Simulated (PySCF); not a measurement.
## C$_{16}$H$_{16}$La: one change and its effect

System: C$_{16}$H$_{16}$La, charge −1.
Method of run A: RKS CAM-B3LYP, La lcecp-1-SVP with ECP46, C def2-SVP, H def2-SVP; non-relativistic Hamiltonian with a scalar-relativistic core potential; density fitting (PySCF 2.14.0).

Text and figures count atoms from 1; the logs count them from 0 in places.

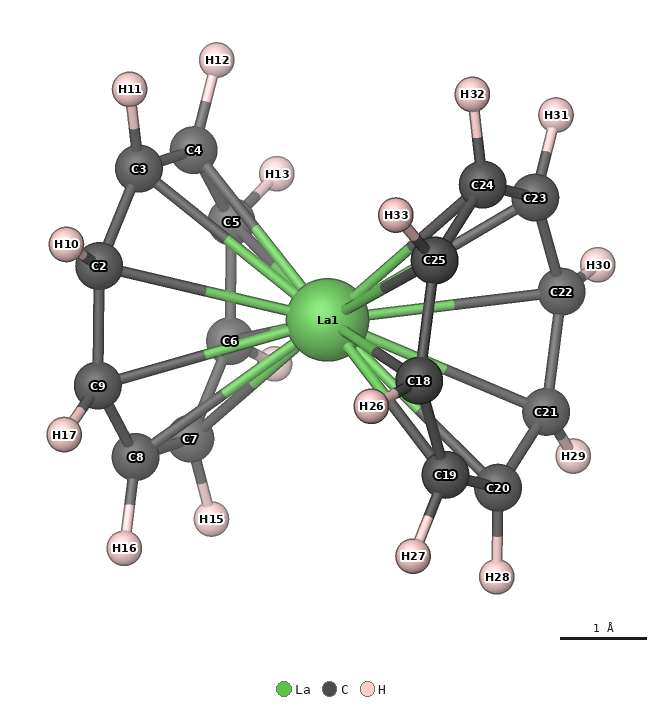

Fig. 1: The structure (ball-and-stick view, seen at a tilt; atoms are numbered from 1 in the order of the input). Sticks mark near contacts.

**Input file, run A**
```python
mol = gto.M(atom='''
La     0.00000     0.00000     0.00000
C      1.79695     0.48315     2.14212
C      0.92899     1.61227     2.14212
C     -0.48315     1.79695     2.14212
C     -1.61227     0.92899     2.14212
C     -1.79695    -0.48315     2.14212
C     -0.92899    -1.61227     2.14212
C      0.48315    -1.79695     2.14212
C      1.61227    -0.92899     2.14212
H      2.85991     0.76890     2.06506
H      1.47857     2.56596     2.06506
H     -0.76890     2.85991     2.06506
H     -2.56596     1.47857     2.06506
H     -2.85991    -0.76890     2.06506
H     -1.47857    -2.56596     2.06506
H      0.76890    -2.85991     2.06506
H      2.56596    -1.47857     2.06506
C      1.79695    -0.48315    -2.14212
C      0.92899    -1.61227    -2.14212
C     -0.48315    -1.79695    -2.14212
C     -1.61227    -0.92899    -2.14212
C     -1.79695     0.48315    -2.14212
C     -0.92899     1.61227    -2.14212
C      0.48315     1.79695    -2.14212
C      1.61227     0.92899    -2.14212
H      2.85991    -0.76890    -2.06506
H      1.47857    -2.56596    -2.06506
H     -0.76890    -2.85991    -2.06506
H     -2.56596    -1.47857    -2.06506
H     -2.85991     0.76890    -2.06506
H     -1.47857     2.56596    -2.06506
H      0.76890     2.85991    -2.06506
H      2.56596     1.47857    -2.06506''',
    basis={'La': 'lcecp-1-SVP', 'C': 'def2-SVP', 'H': 'def2-SVP'},
    ecp={'La': 'lcecp-1-SVP'},
    charge=-1, spin=0)
mf = dft.RKS(mol, xc='CAMB3LYP')
mf.grids.atom_grid = (75, 302)  # f atoms: at least (60, 302), unpruned
mf = mf.density_fit()  # La AutoAux, C def2-universal-JKFIT, H def2-universal-JKFIT
mf.conv_tol = 1e-08; mf.max_cycle = 55
mf.kernel(dm0)
```

The script is an equivalent of the set-up of the self-consistent field. The run itself was carried out by a driver, which started from the orbitals of the step before it where there was one and computed the further properties.

Launched with:
```bash
OMP_NUM_THREADS=8 python <driver script>
```

Hardware: 8 threads of Arm Neoverse N1, 24 GiB of memory available, shared host.

**Output (run A)**
```
init E= -650.129103601178
  HOMO = -0.0720456515409674  LUMO = 0.139116359059903  gap/eV = 5.74601
cycle= 1 E= -650.139599326658  delta_E= -0.0105  |g|= 0.0482  |ddm|= 0.806
  HOMO = -0.0778824213889268  LUMO = 0.13520103978325  gap/eV = 5.79830
cycle= 2 E= -650.139856863653  delta_E= -0.000258  |g|= 0.0426  |ddm|= 0.219
  HOMO = -0.075568239348078  LUMO = 0.137807894419456  gap/eV = 5.80626
cycle= 3 E= -650.14042443886  delta_E= -0.000568  |g|= 0.00448  |ddm|= 0.103
  HOMO = -0.0755407792585006  LUMO = 0.137736986634957  gap/eV = 5.80358
cycle= 4 E= -650.140431142665  delta_E= -6.7e-06  |g|= 0.0011  |ddm|= 0.0155
  HOMO = -0.0756648137854172  LUMO = 0.137720016071784  gap/eV = 5.80650
cycle= 5 E= -650.140431462473  delta_E= -3.2e-07  |g|= 0.000292  |ddm|= 0.00234
  HOMO = -0.0756379838461265  LUMO = 0.137724542042871  gap/eV = 5.80589
cycle= 6 E= -650.140431486791  delta_E= -2.43e-08  |g|= 4.61e-05  |ddm|= 0.000473
  HOMO = -0.0756435155673072  LUMO = 0.137723277363891  gap/eV = 5.80601
cycle= 7 E= -650.140431487759  delta_E= -9.68e-10  |g|= 1.08e-05  |ddm|= 0.000163
  HOMO = -0.0756413562246529  LUMO = 0.137724071579067  gap/eV = 5.80597
Extra cycle  E= -650.140431487795  delta_E= -3.62e-11  |g|= 6.62e-06  |ddm|= 2.62e-05
converged SCF energy = -650.140431487795
```

The input of run B differs as follows (lines with − go, lines with + come):
```diff
-mf = dft.RKS(mol, xc='CAMB3LYP')
+mf = dft.RKS(mol, xc='PBE_R,PBE')
```

What does this change do to the results?

The total energies belong to different methods, so their difference says nothing on which is more stable or more accurate. The largest force goes from 0.318 to 0.154 eV/Å. The HOMO goes from −2.06 to −0.29 eV. The LUMO goes from 3.75 to 2.21 eV. The functional changes from CAMB3LYP to PBE_R,PBE. Exact exchange removes part of the self-interaction error of semilocal functionals, which pushes filled and empty levels apart. On the same kind of shared host run B took about 0.49 times as long.

**Output (run B)**
```
init E= -650.441486383357
  HOMO = -0.0100471781023608  LUMO = 0.0809885209451906  gap/eV = 2.47721
cycle= 1 E= -650.442267153204  delta_E= -0.000781  |g|= 0.0209  |ddm|= 0.182
  HOMO = -0.012527773592624  LUMO = 0.0795614465409464  gap/eV = 2.50588
cycle= 2 E= -650.442128817981  delta_E= 0.000138  |g|= 0.0305  |ddm|= 0.0857
  HOMO = -0.0103148819053834  LUMO = 0.0812663846284583  gap/eV = 2.49205
cycle= 3 E= -650.442386196823  delta_E= -0.000257  |g|= 0.00194  |ddm|= 0.0487
  HOMO = -0.0104576649720221  LUMO = 0.0812248216271296  gap/eV = 2.49481
cycle= 4 E= -650.442387050422  delta_E= -8.54e-07  |g|= 0.00104  |ddm|= 0.00567
  HOMO = -0.0104831960330514  LUMO = 0.0811056416968459  gap/eV = 2.49226
cycle= 5 E= -650.442387394778  delta_E= -3.44e-07  |g|= 0.000144  |ddm|= 0.00243
  HOMO = -0.0104817051763796  LUMO = 0.0811273960277585  gap/eV = 2.49281
cycle= 6 E= -650.442387402986  delta_E= -8.21e-09  |g|= 3.15e-05  |ddm|= 0.000365
  HOMO = -0.0104810082310195  LUMO = 0.0811215483300156  gap/eV = 2.49263
Extra cycle  E= -650.442387401818  delta_E= 1.17e-09  |g|= 6.64e-05  |ddm|= 0.00018
converged SCF energy = -650.442387401818
```

**The two runs side by side**

```csv
quantity,run A,run B
outcome,converged,converged
total energy (hartree),−650.140431,−650.442387
HOMO (eV),−2.06,−0.29
LUMO (eV),3.75,2.21
largest force (eV/Å),0.318,0.154
basis functions,337,337
wall time (shared host),1.7 min,51 s
```
